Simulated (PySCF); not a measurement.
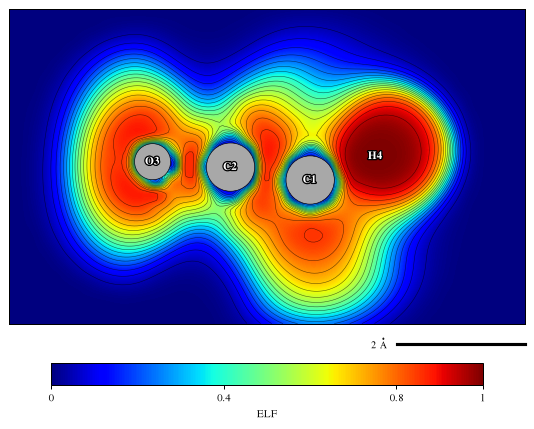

Figure 1: C$_{2}$HO (charge −1). Electron localisation function on the molecular plane. Grey discs cover the atomic cores.

Geometry: PBE0-D3(BJ)/ma-def2-SVP.

Method: DFT single point, gas phase, functional PBE0 in PySCF 2.14.0, density-fitted response routines.

| atom | x (Å) | y (Å) | z (Å) |
| --- | --- | --- | --- |
| C | -0.4059 | -0.0440 | -0.0681 |
| C | 0.8344 | -0.2199 | 0.0616 |
| O | 2.0480 | -0.2805 | 0.1743 |
| H | -1.4086 | -0.4323 | -0.1084 |

Question: Describe what can be read from this map.

Answer: The section cuts through C, O and H sites.
C–O (1.22 Å): the ELF peaks at about 0.85 between the atoms (a short, multiple covalent bond).
C–C (1.26 Å): the ELF peaks at about 0.85 between the atoms: a short, multiple covalent bond.
C–H (1.08 Å): the ELF climbs to about 1 towards the hydrogen, as it does in any bond to H; a covalent bond by its length.
The ELF also peaks beside O3, away from the bonds: lone-pair regions.

Timing: a run of the PySCF calculation behind this (4 atoms in its input) took 1.6 s of wall time on one thread of Arm Neoverse V2, with a peak memory of 0.43 GiB. The host was shared with other jobs, which can slow a run.
